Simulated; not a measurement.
## Molecular dynamics, with input and output: C3H4F2 (part 1 of 4)

C3H4F2, computed with RHF/def2-SVP.

It belongs to a series of runs on one base structure; here: dynamics from the highest image of the converged band.

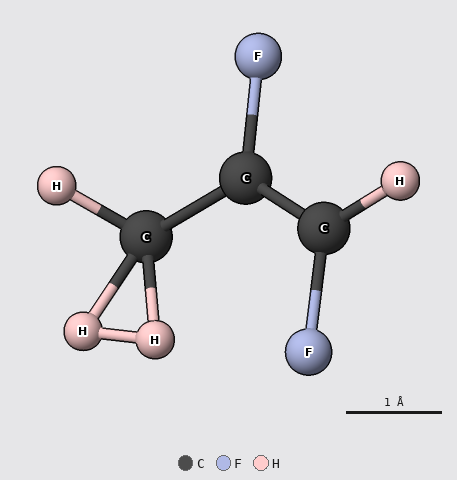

The starting structure (ball-and-stick view, seen at a tilt).

## Input
```yaml
crystal:
  periodic: [false, false, false]
  atoms:
    - { symbol: C, position_ang: [0.087446, -1.194813, -0.322985] }
    - { symbol: C, position_ang: [0.569821, 0.044573, 0.311504] }
    - { symbol: F, position_ang: [1.858656, -0.035693, 0.578848] }
    - { symbol: C, position_ang: [-0.079805, 1.127206, 0.694594] }
    - { symbol: F, position_ang: [-1.38959, 1.207815, 0.395612] }
    - { symbol: H, position_ang: [-0.897392, -1.16515, -1.126528] }
    - { symbol: H, position_ang: [0.668486, -1.391239, -1.22853] }
    - { symbol: H, position_ang: [-1.054682, -0.603291, -0.554941] }
    - { symbol: H, position_ang: [0.32556, 1.964294, 1.235327] }
basis:
  gaussian: { orbitals: def2-SVP }
hamiltonian:
  xc: hf
md:
  timestep: 0.5
  n_steps: 200
  ensemble: nve
  temperature: 100.0
  initial_velocities: maxwell_boltzmann
  seed: 4515
```

Command:
```bash
dft run input.yaml --threads 1 --pin off --max-ram 2048MiB --backend cpu --events-out ev --progress --plain --runs-dir out
```

## Log
```
Engine: dft, x86_64-unknown-linux-gnu
Functional definition: HF
  exchange = exact_x
  correlation = 0
1003 factors; integrals over basis functions are off by at most 4.2e-4 eV
mean field evaluation 1: about -8550.7459 eV, gradient 3.0e1 eV
mean field evaluation 2: about -8550.9037 eV, gradient 3.0e1 eV
mean field evaluation 4: about -8553.2106 eV, gradient 4.0e0 eV
mean field evaluation 8: about -8553.2564 eV, gradient 6.9e-4 eV
mean field -8553.25644382 eV, -314.3263767050 hartree, gradient 2.4e-5 eV, S^2 0.000000; 0 other end points of the search recorded, 0 dependent functions left out
the calculation of the forces begins
reference -8553.25644382 eV, -314.3263767050 hartree; 20, 20 occupied and 70, 70 virtual orbitals, 1003 factors
md step     0: t =     0.00 fs  T =   100.0 K  F+E_penalty+E_count = -8553.25644382 eV  E_kin = 0.090482 eV  conserved = -8553.16596182 eV  (37 SCF iters)
these checks for a lower state are left out or cut short: starts, cluster_reference, orbital_swaps, neighbouring_geometries, increment
1003 factors; integrals over basis functions are off by at most 4.1e-4 eV
mean field evaluation 16: about -8553.2553 eV, gradient 5.3e-3 eV
mean field -8553.25527931 eV, -314.3263339099 hartree, gradient 7.1e-5 eV, S^2 0.000000; 0 other end points of the search recorded, 0 dependent functions left out
the calculation of the forces begins
reference -8553.25527931 eV, -314.3263339099 hartree; 20, 20 occupied and 70, 70 virtual orbitals, 1003 factors
md step     1: t =     0.50 fs  T =    98.7 K  F+E_penalty+E_count = -8553.25527931 eV  E_kin = 0.089341 eV  conserved = -8553.16593788 eV  (36 SCF iters)
[... from here on the SCF iterations and repeated set-up lines of each step are left out, up to the last step ...]
md step     2: t =     1.00 fs  T =    94.9 K  F+E_penalty+E_count = -8553.25176357 eV  E_kin = 0.085894 eV  conserved = -8553.16586996 eV  (36 SCF iters)
md step     3: t =     1.50 fs  T =    89.7 K  F+E_penalty+E_count = -8553.24695581 eV  E_kin = 0.081173 eV  conserved = -8553.16578252 eV  (36 SCF iters)
md step     4: t =     2.00 fs  T =    84.6 K  F+E_penalty+E_count = -8553.24221925 eV  E_kin = 0.076512 eV  conserved = -8553.16570705 eV  (36 SCF iters)
md step     5: t =     2.50 fs  T =    80.8 K  F+E_penalty+E_count = -8553.23873370 eV  E_kin = 0.073066 eV  conserved = -8553.16566808 eV  (37 SCF iters)
md step     6: t =     3.00 fs  T =    79.0 K  F+E_penalty+E_count = -8553.23711701 eV  E_kin = 0.071445 eV  conserved = -8553.16567219 eV  (36 SCF iters)
md step     7: t =     3.50 fs  T =    79.1 K  F+E_penalty+E_count = -8553.23732200 eV  E_kin = 0.071616 eV  conserved = -8553.16570579 eV  (36 SCF iters)
md step     8: t =     4.00 fs  T =    80.8 K  F+E_penalty+E_count = -8553.23883886 eV  E_kin = 0.073094 eV  conserved = -8553.16574483 eV  (37 SCF iters)
md step     9: t =     4.50 fs  T =    83.2 K  F+E_penalty+E_count = -8553.24107872 eV  E_kin = 0.075315 eV  conserved = -8553.16576390 eV  (37 SCF iters)
md step    10: t =     5.00 fs  T =    86.2 K  F+E_penalty+E_count = -8553.24376572 eV  E_kin = 0.078018 eV  conserved = -8553.16574771 eV  (37 SCF iters)
md step    11: t =     5.50 fs  T =    90.1 K  F+E_penalty+E_count = -8553.24717980 eV  E_kin = 0.081485 eV  conserved = -8553.16569436 eV  (29 SCF iters)
md step    12: t =     6.00 fs  T =    95.7 K  F+E_penalty+E_count = -8553.25219037 eV  E_kin = 0.086577 eV  conserved = -8553.16561350 eV  (29 SCF iters)
md step    13: t =     6.50 fs  T =   104.5 K  F+E_penalty+E_count = -8553.26010743 eV  E_kin = 0.094587 eV  conserved = -8553.16552050 eV  (29 SCF iters)
md step    14: t =     7.00 fs  T =   118.3 K  F+E_penalty+E_count = -8553.27243910 eV  E_kin = 0.107009 eV  conserved = -8553.16542960 eV  (36 SCF iters)
md step    15: t =     7.50 fs  T =   138.5 K  F+E_penalty+E_count = -8553.29066575 eV  E_kin = 0.125317 eV  conserved = -8553.16534837 eV  (37 SCF iters)
md step    16: t =     8.00 fs  T =   166.7 K  F+E_penalty+E_count = -8553.31612412 eV  E_kin = 0.150851 eV  conserved = -8553.16527265 eV  (37 SCF iters)
md step    17: t =     8.50 fs  T =   204.3 K  F+E_penalty+E_count = -8553.35005786 eV  E_kin = 0.184867 eV  conserved = -8553.16519116 eV  (37 SCF iters)
md step    18: t =     9.00 fs  T =   252.8 K  F+E_penalty+E_count = -8553.39380721 eV  E_kin = 0.228718 eV  conserved = -8553.16508887 eV  (36 SCF iters)
md step    19: t =     9.50 fs  T =   314.0 K  F+E_penalty+E_count = -8553.44906552 eV  E_kin = 0.284110 eV  conserved = -8553.16495508 eV  (37 SCF iters)
md step    20: t =    10.00 fs  T =   390.5 K  F+E_penalty+E_count = -8553.51808987 eV  E_kin = 0.353301 eV  conserved = -8553.16478891 eV  (38 SCF iters)
md step    21: t =    10.50 fs  T =   485.4 K  F+E_penalty+E_count = -8553.60378111 eV  E_kin = 0.439182 eV  conserved = -8553.16459959 eV  (36 SCF iters)
md step    22: t =    11.00 fs  T =   602.6 K  F+E_penalty+E_count = -8553.70961849 eV  E_kin = 0.545218 eV  conserved = -8553.16440059 eV  (36 SCF iters)
md step    23: t =    11.50 fs  T =   746.3 K  F+E_penalty+E_count = -8553.83951343 eV  E_kin = 0.675312 eV  conserved = -8553.16420177 eV  (36 SCF iters)
md step    24: t =    12.00 fs  T =   921.4 K  F+E_penalty+E_count = -8553.99767304 eV  E_kin = 0.833666 eV  conserved = -8553.16400732 eV  (36 SCF iters)
md step    25: t =    12.50 fs  T =  1132.5 K  F+E_penalty+E_count = -8554.18849309 eV  E_kin = 1.024664 eV  conserved = -8553.16382901 eV  (35 SCF iters)
md step    26: t =    13.00 fs  T =  1384.4 K  F+E_penalty+E_count = -8554.41632485 eV  E_kin = 1.252610 eV  conserved = -8553.16371521 eV  (35 SCF iters)
md step    27: t =    13.50 fs  T =  1681.0 K  F+E_penalty+E_count = -8554.68477069 eV  E_kin = 1.520990 eV  conserved = -8553.16378031 eV  (36 SCF iters)
md step    28: t =    14.00 fs  T =  2023.6 K  F+E_penalty+E_count = -8554.99515797 eV  E_kin = 1.830960 eV  conserved = -8553.16419821 eV  (34 SCF iters)
md step    29: t =    14.50 fs  T =  2408.4 K  F+E_penalty+E_count = -8555.34425849 eV  E_kin = 2.179127 eV  conserved = -8553.16513199 eV  (33 SCF iters)
md step    30: t =    15.00 fs  T =  2824.2 K  F+E_penalty+E_count = -8555.72207283 eV  E_kin = 2.555430 eV  conserved = -8553.16664269 eV  (33 SCF iters)
md step    31: t =    15.50 fs  T =  3251.7 K  F+E_penalty+E_count = -8556.11084202 eV  E_kin = 2.942185 eV  conserved = -8553.16865707 eV  (33 SCF iters)
md step    32: t =    16.00 fs  T =  3663.6 K  F+E_penalty+E_count = -8556.48586148 eV  E_kin = 3.314856 eV  conserved = -8553.17100564 eV  (33 SCF iters)
md step    33: t =    16.50 fs  T =  4027.9 K  F+E_penalty+E_count = -8556.81791830 eV  E_kin = 3.644504 eV  conserved = -8553.17341463 eV  (32 SCF iters)
md step    34: t =    17.00 fs  T =  4312.5 K  F+E_penalty+E_count = -8557.07744954 eV  E_kin = 3.901999 eV  conserved = -8553.17545087 eV  (32 SCF iters)
md step    35: t =    17.50 fs  T =  4491.6 K  F+E_penalty+E_count = -8557.24072556 eV  E_kin = 4.064127 eV  conserved = -8553.17659807 eV  (33 SCF iters)
md step    36: t =    18.00 fs  T =  4553.6 K  F+E_penalty+E_count = -8557.29669453 eV  E_kin = 4.120164 eV  conserved = -8553.17653057 eV  (33 SCF iters)
md step    37: t =    18.50 fs  T =  4504.3 K  F+E_penalty+E_count = -8557.25094426 eV  E_kin = 4.075587 eV  conserved = -8553.17535771 eV  (32 SCF iters)
md step    38: t =    19.00 fs  T =  4365.7 K  F+E_penalty+E_count = -8557.12380111 eV  E_kin = 3.950209 eV  conserved = -8553.17359206 eV  (33 SCF iters)
md step    39: t =    19.50 fs  T =  4167.9 K  F+E_penalty+E_count = -8556.94310485 eV  E_kin = 3.771241 eV  conserved = -8553.17186356 eV  (32 SCF iters)
md step    40: t =    20.00 fs  T =  3939.9 K  F+E_penalty+E_count = -8556.73549953 eV  E_kin = 3.564898 eV  conserved = -8553.17060159 eV  (33 SCF iters)
md step    41: t =    20.50 fs  T =  3703.1 K  F+E_penalty+E_count = -8556.52050852 eV  E_kin = 3.350607 eV  conserved = -8553.16990114 eV  (32 SCF iters)
md step    42: t =    21.00 fs  T =  3469.9 K  F+E_penalty+E_count = -8556.30927464 eV  E_kin = 3.139673 eV  conserved = -8553.16960210 eV  (33 SCF iters)
md step    43: t =    21.50 fs  T =  3246.4 K  F+E_penalty+E_count = -8556.10691658 eV  E_kin = 2.937451 eV  conserved = -8553.16946512 eV  (34 SCF iters)
md step    44: t =    22.00 fs  T =  3035.7 K  F+E_penalty+E_count = -8555.91605659 eV  E_kin = 2.746748 eV  conserved = -8553.16930842 eV  (33 SCF iters)
md step    45: t =    22.50 fs  T =  2840.9 K  F+E_penalty+E_count = -8555.73953385 eV  E_kin = 2.570477 eV  conserved = -8553.16905732 eV  (33 SCF iters)
md step    46: t =    23.00 fs  T =  2666.6 K  F+E_penalty+E_count = -8555.58153026 eV  E_kin = 2.412798 eV  conserved = -8553.16873250 eV  (33 SCF iters)
md step    47: t =    23.50 fs  T =  2518.5 K  F+E_penalty+E_count = -8555.44724511 eV  E_kin = 2.278823 eV  conserved = -8553.16842245 eV  (33 SCF iters)
md step    48: t =    24.00 fs  T =  2401.9 K  F+E_penalty+E_count = -8555.34153227 eV  E_kin = 2.173263 eV  conserved = -8553.16826967 eV  (33 SCF iters)
md step    49: t =    24.50 fs  T =  2319.0 K  F+E_penalty+E_count = -8555.26676025 eV  E_kin = 2.098281 eV  conserved = -8553.16847930 eV  (33 SCF iters)
md step    50: t =    25.00 fs  T =  2266.3 K  F+E_penalty+E_count = -8555.21991449 eV  E_kin = 2.050590 eV  conserved = -8553.16932429 eV  (34 SCF iters)
md step    51: t =    25.50 fs  T =  2230.5 K  F+E_penalty+E_count = -8555.18919953 eV  E_kin = 2.018168 eV  conserved = -8553.17103124 eV  (33 SCF iters)
md step    52: t =    26.00 fs  T =  2187.0 K  F+E_penalty+E_count = -8555.15223330 eV  E_kin = 1.978869 eV  conserved = -8553.17336465 eV  (34 SCF iters)
md step    53: t =    26.50 fs  T =  2107.6 K  F+E_penalty+E_count = -8555.08192788 eV  E_kin = 1.907003 eV  conserved = -8553.17492504 eV  (33 SCF iters)
md step    54: t =    27.00 fs  T =  1985.1 K  F+E_penalty+E_count = -8554.96905461 eV  E_kin = 1.796126 eV  conserved = -8553.17292879 eV  (33 SCF iters)
md step    55: t =    27.50 fs  T =  1874.1 K  F+E_penalty+E_count = -8554.86116289 eV  E_kin = 1.695740 eV  conserved = -8553.16542330 eV  (34 SCF iters)
md step    56: t =    28.00 fs  T =  1906.3 K  F+E_penalty+E_count = -8554.88154730 eV  E_kin = 1.724847 eV  conserved = -8553.15670015 eV  (34 SCF iters)
md step    57: t =    28.50 fs  T =  2209.9 K  F+E_penalty+E_count = -8555.15718331 eV  E_kin = 1.999598 eV  conserved = -8553.15758538 eV  (34 SCF iters)
md step    58: t =    29.00 fs  T =  2763.4 K  F+E_penalty+E_count = -8555.67117914 eV  E_kin = 2.500340 eV  conserved = -8553.17083927 eV  (34 SCF iters)
md step    59: t =    29.50 fs  T =  3368.9 K  F+E_penalty+E_count = -8556.23263230 eV  E_kin = 3.048287 eV  conserved = -8553.18434563 eV  (34 SCF iters)
md step    60: t =    30.00 fs  T =  3811.9 K  F+E_penalty+E_count = -8556.63758099 eV  E_kin = 3.449047 eV  conserved = -8553.18853438 eV  (34 SCF iters)
md step    61: t =    30.50 fs  T =  4000.0 K  F+E_penalty+E_count = -8556.80442539 eV  E_kin = 3.619271 eV  conserved = -8553.18515464 eV  (34 SCF iters)
md step    62: t =    31.00 fs  T =  3959.2 K  F+E_penalty+E_count = -8556.76180917 eV  E_kin = 3.582407 eV  conserved = -8553.17940228 eV  (34 SCF iters)
md step    63: t =    31.50 fs  T =  3763.6 K  F+E_penalty+E_count = -8556.57962235 eV  E_kin = 3.405336 eV  conserved = -8553.17428660 eV  (32 SCF iters)
md step    64: t =    32.00 fs  T =  3485.0 K  F+E_penalty+E_count = -8556.32398890 eV  E_kin = 3.153336 eV  conserved = -8553.17065334 eV  (36 SCF iters)
md step    65: t =    32.50 fs  T =  3176.7 K  F+E_penalty+E_count = -8556.04269520 eV  E_kin = 2.874303 eV  conserved = -8553.16839203 eV  (34 SCF iters)
md step    66: t =    33.00 fs  T =  2871.7 K  F+E_penalty+E_count = -8555.76547628 eV  E_kin = 2.598350 eV  conserved = -8553.16712613 eV  (34 SCF iters)
md step    67: t =    33.50 fs  T =  2588.8 K  F+E_penalty+E_count = -8555.50883021 eV  E_kin = 2.342357 eV  conserved = -8553.16647284 eV  (34 SCF iters)
md step    68: t =    34.00 fs  T =  2337.5 K  F+E_penalty+E_count = -8555.28117516 eV  E_kin = 2.115040 eV  conserved = -8553.16613552 eV  (34 SCF iters)
md step    69: t =    34.50 fs  T =  2123.1 K  F+E_penalty+E_count = -8555.08690433 eV  E_kin = 1.920984 eV  conserved = -8553.16592001 eV  (35 SCF iters)
md step    70: t =    35.00 fs  T =  1948.8 K  F+E_penalty+E_count = -8554.92903856 eV  E_kin = 1.763323 eV  conserved = -8553.16571522 eV  (35 SCF iters)
md step    71: t =    35.50 fs  T =  1818.3 K  F+E_penalty+E_count = -8554.81073324 eV  E_kin = 1.645276 eV  conserved = -8553.16545753 eV  (35 SCF iters)
md step    72: t =    36.00 fs  T =  1736.3 K  F+E_penalty+E_count = -8554.73612364 eV  E_kin = 1.571021 eV  conserved = -8553.16510274 eV  (35 SCF iters)
md step    73: t =    36.50 fs  T =  1708.9 K  F+E_penalty+E_count = -8554.71089077 eV  E_kin = 1.546267 eV  conserved = -8553.16462395 eV  (35 SCF iters)
md step    74: t =    37.00 fs  T =  1744.6 K  F+E_penalty+E_count = -8554.74255954 eV  E_kin = 1.578516 eV  conserved = -8553.16404341 eV  (35 SCF iters)
md step    75: t =    37.50 fs  T =  1852.9 K  F+E_penalty+E_count = -8554.84007010 eV  E_kin = 1.676586 eV  conserved = -8553.16348446 eV  (34 SCF iters)
md step    76: t =    38.00 fs  T =  2043.2 K  F+E_penalty+E_count = -8555.01195831 eV  E_kin = 1.848769 eV  conserved = -8553.16318905 eV  (34 SCF iters)
md step    77: t =    38.50 fs  T =  2320.4 K  F+E_penalty+E_count = -8555.26300460 eV  E_kin = 2.099552 eV  conserved = -8553.16345307 eV  (34 SCF iters)
md step    78: t =    39.00 fs  T =  2680.9 K  F+E_penalty+E_count = -8555.59028854 eV  E_kin = 2.425762 eV  conserved = -8553.16452661 eV  (34 SCF iters)
md step    79: t =    39.50 fs  T =  3109.2 K  F+E_penalty+E_count = -8555.97988858 eV  E_kin = 2.813244 eV  conserved = -8553.16664478 eV  (33 SCF iters)
md step    80: t =    40.00 fs  T =  3573.3 K  F+E_penalty+E_count = -8556.40356412 eV  E_kin = 3.233237 eV  conserved = -8553.17032756 eV  (33 SCF iters)
md step    81: t =    40.50 fs  T =  4016.9 K  F+E_penalty+E_count = -8556.81138828 eV  E_kin = 3.634585 eV  conserved = -8553.17680338 eV  (33 SCF iters)
md step    82: t =    41.00 fs  T =  4341.1 K  F+E_penalty+E_count = -8557.11569401 eV  E_kin = 3.927901 eV  conserved = -8553.18779330 eV  (33 SCF iters)
md step    83: t =    41.50 fs  T =  4389.1 K  F+E_penalty+E_count = -8557.17365161 eV  E_kin = 3.971357 eV  conserved = -8553.20229510 eV  (33 SCF iters)
md step    84: t =    42.00 fs  T =  3994.3 K  F+E_penalty+E_count = -8556.82139652 eV  E_kin = 3.614085 eV  conserved = -8553.20731184 eV  (33 SCF iters)
md step    85: t =    42.50 fs  T =  3205.4 K  F+E_penalty+E_count = -8556.07785111 eV  E_kin = 2.900313 eV  conserved = -8553.17753829 eV  (33 SCF iters)
md step    86: t =    43.00 fs  T =  2545.0 K  F+E_penalty+E_count = -8555.43606232 eV  E_kin = 2.302785 eV  conserved = -8553.13327714 eV  (36 SCF iters)
md step    87: t =    43.50 fs  T =  2584.7 K  F+E_penalty+E_count = -8555.48903247 eV  E_kin = 2.338683 eV  conserved = -8553.15034946 eV  (33 SCF iters)
md step    88: t =    44.00 fs  T =  3118.5 K  F+E_penalty+E_count = -8556.01697193 eV  E_kin = 2.821711 eV  conserved = -8553.19526124 eV  (33 SCF iters)
md step    89: t =    44.50 fs  T =  3504.5 K  F+E_penalty+E_count = -8556.37552305 eV  E_kin = 3.170957 eV  conserved = -8553.20456597 eV  (33 SCF iters)
md step    90: t =    45.00 fs  T =  3478.4 K  F+E_penalty+E_count = -8556.33857029 eV  E_kin = 3.147347 eV  conserved = -8553.19122369 eV  (33 SCF iters)
md step    91: t =    45.50 fs  T =  3152.7 K  F+E_penalty+E_count = -8556.03015138 eV  E_kin = 2.852587 eV  conserved = -8553.17756443 eV  (33 SCF iters)
md step    92: t =    46.00 fs  T =  2709.1 K  F+E_penalty+E_count = -8555.62077966 eV  E_kin = 2.451272 eV  conserved = -8553.16950717 eV  (33 SCF iters)
md step    93: t =    46.50 fs  T =  2269.0 K  F+E_penalty+E_count = -8555.21900290 eV  E_kin = 2.053060 eV  conserved = -8553.16594293 eV  (33 SCF iters)
md step    94: t =    47.00 fs  T =  1889.4 K  F+E_penalty+E_count = -8554.87454717 eV  E_kin = 1.709560 eV  conserved = -8553.16498710 eV  (33 SCF iters)
md step    95: t =    47.50 fs  T =  1587.8 K  F+E_penalty+E_count = -8554.60188211 eV  E_kin = 1.436695 eV  conserved = -8553.16518736 eV  (33 SCF iters)
md step    96: t =    48.00 fs  T =  1365.5 K  F+E_penalty+E_count = -8554.40081958 eV  E_kin = 1.235552 eV  conserved = -8553.16526757 eV  (33 SCF iters)
md step    97: t =    48.50 fs  T =  1227.6 K  F+E_penalty+E_count = -8554.27486047 eV  E_kin = 1.110759 eV  conserved = -8553.16410196 eV  (33 SCF iters)
md step    98: t =    49.00 fs  T =  1198.3 K  F+E_penalty+E_count = -8554.24582607 eV  E_kin = 1.084202 eV  conserved = -8553.16162372 eV  (33 SCF iters)
md step    99: t =    49.50 fs  T =  1317.0 K  F+E_penalty+E_count = -8554.35161317 eV  E_kin = 1.191692 eV  conserved = -8553.15992151 eV  (32 SCF iters)
md step   100: t =    50.00 fs  T =  1606.0 K  F+E_penalty+E_count = -8554.61501030 eV  E_kin = 1.453162 eV  conserved = -8553.16184793 eV  (33 SCF iters)
md step   101: t =    50.50 fs  T =  2032.1 K  F+E_penalty+E_count = -8555.00594106 eV  E_kin = 1.838673 eV  conserved = -8553.16726835 eV  (33 SCF iters)
md step   102: t =    51.00 fs  T =  2511.7 K  F+E_penalty+E_count = -8555.44537077 eV  E_kin = 2.272674 eV  conserved = -8553.17269678 eV  (33 SCF iters)
md step   103: t =    51.50 fs  T =  2959.9 K  F+E_penalty+E_count = -8555.85342458 eV  E_kin = 2.678138 eV  conserved = -8553.17528659 eV  (33 SCF iters)
md step   104: t =    52.00 fs  T =  3332.1 K  F+E_penalty+E_count = -8556.18990418 eV  E_kin = 3.014909 eV  conserved = -8553.17499486 eV  (33 SCF iters)
md step   105: t =    52.50 fs  T =  3629.0 K  F+E_penalty+E_count = -8556.45697616 eV  E_kin = 3.283575 eV  conserved = -8553.17340139 eV  (33 SCF iters)
md step   106: t =    53.00 fs  T =  3874.0 K  F+E_penalty+E_count = -8556.67766184 eV  E_kin = 3.505281 eV  conserved = -8553.17238059 eV  (32 SCF iters)
md step   107: t =    53.50 fs  T =  4083.2 K  F+E_penalty+E_count = -8556.86859284 eV  E_kin = 3.694560 eV  conserved = -8553.17403321 eV  (33 SCF iters)
md step   108: t =    54.00 fs  T =  4231.8 K  F+E_penalty+E_count = -8557.00998951 eV  E_kin = 3.828988 eV  conserved = -8553.18100176 eV  (34 SCF iters)
```

The run behind this (9 atoms in its input) took 4.6 min of wall time on one thread of Intel Xeon Platinum 8488C (Sapphire Rapids), with a peak memory of 0.19 GiB. The host was shared, so the time is rough. The program was a development build.
